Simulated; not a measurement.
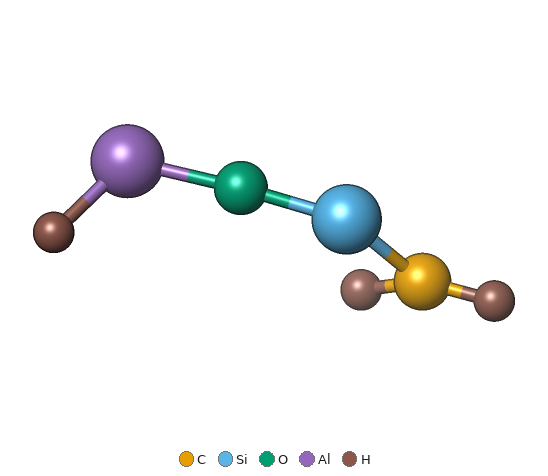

Starting geometry of the run.

Input file:

```yaml
crystal:
  periodic: [false, false, false]
  atoms:
    - {symbol: C, position_ang: [-1.204126, -2.148543, -1.012232]}
    - {symbol: Si, position_ang: [-0.824508, -1.103186, 0.211238]}
    - {symbol: O, position_ang: [0.060050, 0.216323, 0.398969]}
    - {symbol: Al, position_ang: [1.001117, 1.631288, 0.468421]}
    - {symbol: H, position_ang: [-1.812011, -3.041048, -1.092461]}
    - {symbol: H, position_ang: [-0.626397, -1.414553, -1.513319]}
    - {symbol: H, position_ang: [0.278953, 2.983237, 0.108564]}
basis:
  gaussian: {orbitals: def2-SVP}
hamiltonian: {xc: pbe, dispersion: d4}
relax: {f_tol: 0.03, max_steps: 250}
```

Command:

```sh
dft run in.yaml --threads 2 --pin off --events-out ev --progress --plain --max-ram 4352MiB
```

Result (its end):

```
mean field -17587.38894642 eV, -646.3246226205 hartree, gradient 1.4e-5 eV, S^2 0.000000; 3 other end points of the search recorded, 0 dependent functions left out
the calculation of the forces begins
reference -17587.38898452 eV, -646.3246240206 hartree; 22, 22 occupied and 57, 57 virtual orbitals, 864 factors
Total energy: -17587.55700428 eV, -646.3307986331 hartree
Atom 0 at    -1.161453    -1.986481    -1.013982 Å, force    -0.023343    -0.001630     0.017968 eV/Å
Atom 1 at    -1.053988    -1.134340     0.527207 Å, force     0.003780     0.005081     0.003402 eV/Å
Atom 2 at    -0.125397     0.282138     0.397383 Å, force     0.000480    -0.005740    -0.009947 eV/Å
Atom 3 at     0.792474     1.653020    -0.057820 Å, force    -0.002284    -0.002585     0.003634 eV/Å
Atom 4 at    -1.782783    -2.894003    -1.109994 Å, force     0.002440    -0.002879    -0.005918 eV/Å
Atom 5 at    -0.310562    -1.924706    -1.721726 Å, force     0.017363     0.001792    -0.010567 eV/Å
Atom 6 at     0.514786     3.127890     0.548113 Å, force     0.001564     0.005961     0.001428 eV/Å
Dipole moment:     0.343486     0.421308    -0.092594 e Å
```

Cost: the calculation behind this (7 atoms in its input) needed 20 s of wall time on 2 threads of Arm Neoverse V2. The host was shared with other jobs. The program was a development build.
